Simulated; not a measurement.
# Run report: Ta, single-point calculation

Ta (3 atoms in the cell), set up with DFT, PBEsol, plane waves, PAW, Ueff = 4 eV on Ta f.

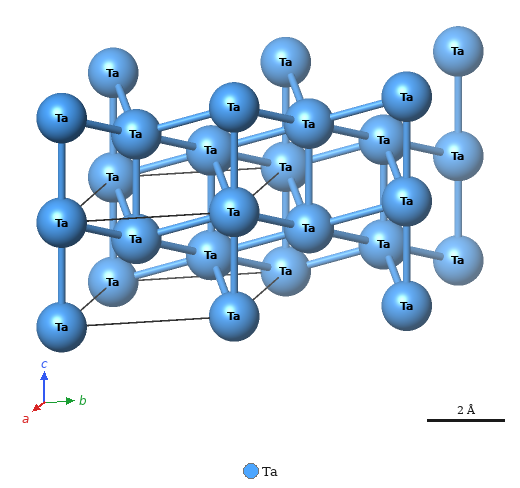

*The input geometry (ball-and-stick view of the cell of the calculation, repeated 1 × 2 × 2, seen slightly off an axis).*

**Input**
```yaml
crystal:
  lattice:
    - [0.0, 3.2812985076, -3.2812985076]
    - [-3.2812985076, 0.0, 3.2812985076]
    - [1.6406492538, 1.6406492538, 1.6406492538]
  atoms:
    - { symbol: Ta, position: [0.0, 0.0, 0.0] }
    - { symbol: Ta, position: [0.333333333, 0.666666667, 0.333333333] }
    - { symbol: Ta, position: [0.666666667, 0.333333333, 0.666666667] }
kpoints:
  mp_grid: { grid: [8, 8, 12] }
scf:
  occupations: { method: fermi_dirac, width: 0.08 }
  max_iter: 80
hamiltonian:
  xc: pbesol
  pseudopotentials: { kind: paw }
  hubbard: { sites: [{ species: Ta, l: f, u_eff: 4.0 }] }
output:
  forces: true
  stress: true
  eigenvalues: true
```

Run on 2 threads of AMD EPYC (Zen 5), 32 GiB of memory available, shared host.

Run as:
```bash
dft run input.yaml --threads 2 --pin off --max-ram 4096MiB --backend cpu --events-out ev --progress --plain --runs-dir out
```

**The program's output**
```
Error: inconsistent input (hamiltonian.hubbard.sites[].l, hamiltonian.hubbard.sites[].shell): hamiltonian.hubbard: the Ta pseudopotential carries no l=3 pseudo-atomic shell — pick an l its table provides
```

**What the run reported**

- outcome: refused by the program
- space group (tolerance 0.01 Å): Im-3m (229)

This input holds a deliberate fault: a U on a shell that isn't there (`hamiltonian.hubbard`). The program refused the input: “inconsistent input (hamiltonian.hubbard.sites[].l, hamiltonian.hubbard.sites[].shell): hamiltonian.hubbard: the Ta pseudopotential carries no l=3 pseudo-atomic shell — pick an l its table provides”

Cost: the run behind this (3 atoms in its input) lasted 0.11 s of wall time on 2 threads of AMD EPYC 9R45 (Zen 5). The machine was shared, so the time is rough. The program was a development build.
